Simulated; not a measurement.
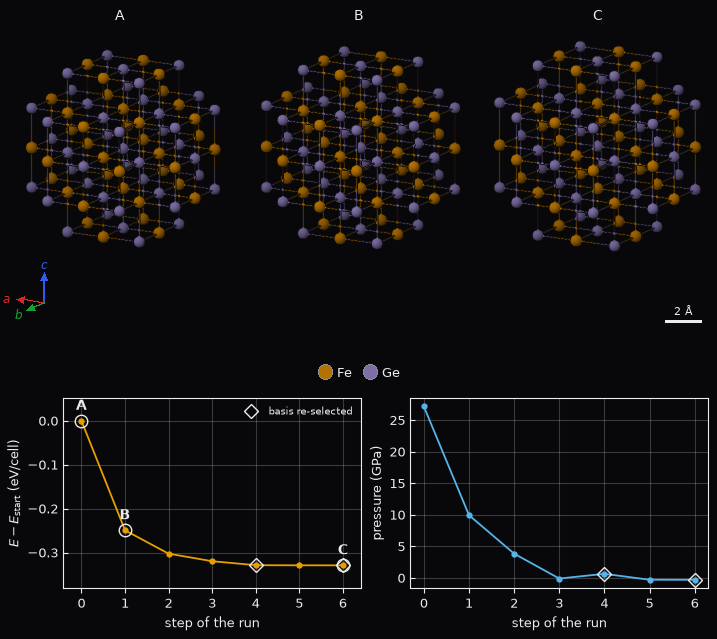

Frames of a relaxation of crystalline FeGe (a generated structure, set up in Fm-3m) (coarse preliminary run), marked on the history of the run. Style: ball-and-stick. Shown: the conventional cell (4 times the calculation's cell), from a free direction. Lengths and directions refer to the drawn axes.

Level of theory: DFT PBE, scalar-relativistic, plane waves, PAW. Set-up: plane-wave cutoff 420 eV; k-point mesh 6 × 6 × 6; occupations gaussian; smearing width 0.1 eV; collinear spin; cell and atoms relaxed; force threshold 0.04 eV/Å; at most 70 steps.

### Describe the path.

The energy falls by 0.329 eV per cell of the calculation in 4 accepted moves (6 points after the start). All forces vanish by symmetry, so only the cell relaxes. The pressure goes from 27.18 to −0.29 GPa. The SCF was repeated twice at an unchanged geometry on a basis and grid sized afresh for the cell, which shifted the energy by 9.1 meV per cell of the calculation at most. The atoms keep their places relative to the cell (all moves are under 0.005 Å). The drawn cell changes as follows: a = b = c 4.628 → 4.946 Å (+6.9 %); the volume changes by +22.0 %. Some distances before and after: Fe–Ge 2.314 → 2.473 Å. The space group stays Fm-3m (No. 225). Cost: 21 s on 1 thread of Intel(R) Xeon(R) Processor @ 2.50GHz (Skylake/Cascade Lake), on a shared host, peak memory 0.33 GiB. From step 0 to 1: volume +8.9 %, energy −0.249 eV per cell of the calculation. From step 1 to 6: volume +12.0 %, energy −79.8 meV per cell of the calculation.

```csv
step,"E − E(0), meV/atom","pressure, GPa","volume, Å³/atom",note
0,0.00,27.18,12.392,
1,-124.59,9.95,13.497,
2,-151.16,3.85,14.229,
3,-159.78,-0.09,14.967,
4,-164.32,0.65,14.967,"same geometry, new basis"
5,-164.45,-0.28,15.121,
6,-164.50,-0.29,15.121,"same geometry, new basis"
```
